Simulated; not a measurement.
The calculation's input:

```
crystal:
  periodic: [false, false, false]
  atoms:
    - { symbol: S, position_ang: [-0.9609, -0.6151, 1.3531] }
    - { symbol: C, position_ang: [0.5385, -0.3128, 0.4378] }
    - { symbol: O, position_ang: [0.42065, 0.89933, -0.26455] }
    - { symbol: Al, position_ang: [1.70348, 1.08667, 1.04099] }
    - { symbol: Cl, position_ang: [2.27688, 2.04013, 3.0027] }
    - { symbol: H, position_ang: [-1.0639, 0.7928, 1.7438] }
    - { symbol: H, position_ang: [0.95225, -1.15924, -0.2007] }
basis:
  gaussian: { orbitals: "6-31G*" }
hamiltonian:
  xc: hf
relax:
  f_tol: 0.015
  max_steps: 40
output:
  orbitals: {}
```

Launched as:

```sh
dft run input.yaml --threads 1 --pin off --max-ram 2048MiB --backend cpu --events-out ev --progress --plain --runs-dir out
```

The fields are those of the relaxed geometry.

Computed with an electronic-structure code, RHF/6-31G*.

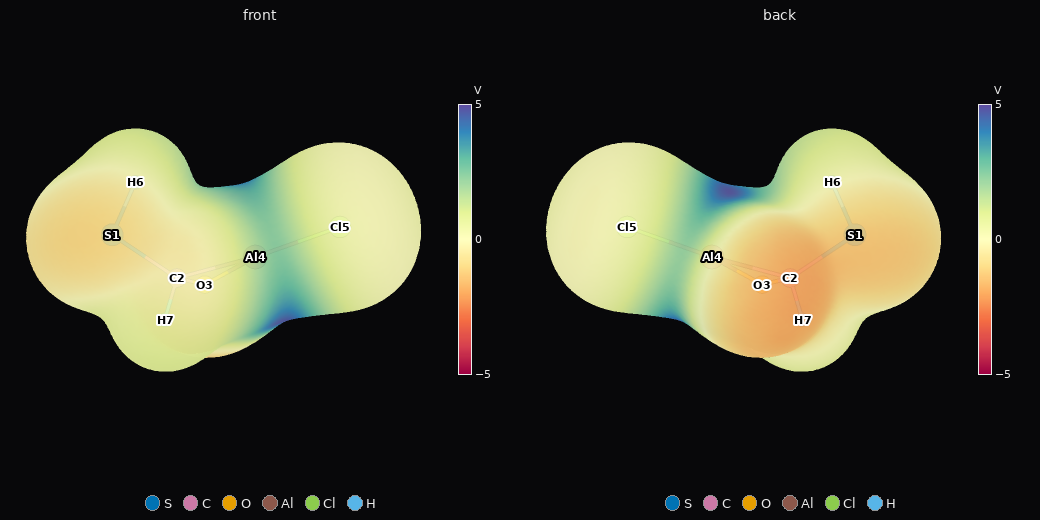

CH$_{2}$AlClOS. The electrostatic potential painted on the density surface at 0.002 e/bohr³, seen from the front and from behind; red is negative and blue positive.

**Describe the electrostatic potential map.**

The most negative region (about −2.1 V) lies over O3, the most positive (about +4.6 V) over Al4. O3 is a likely acceptor of a hydrogen bond.

Run time: the run behind this (7 atoms in its input) took 31 s of wall time on one thread of Arm Neoverse V1, with a peak memory of 0.17 GiB. The host was shared, so the time is rough. The program was a development build.
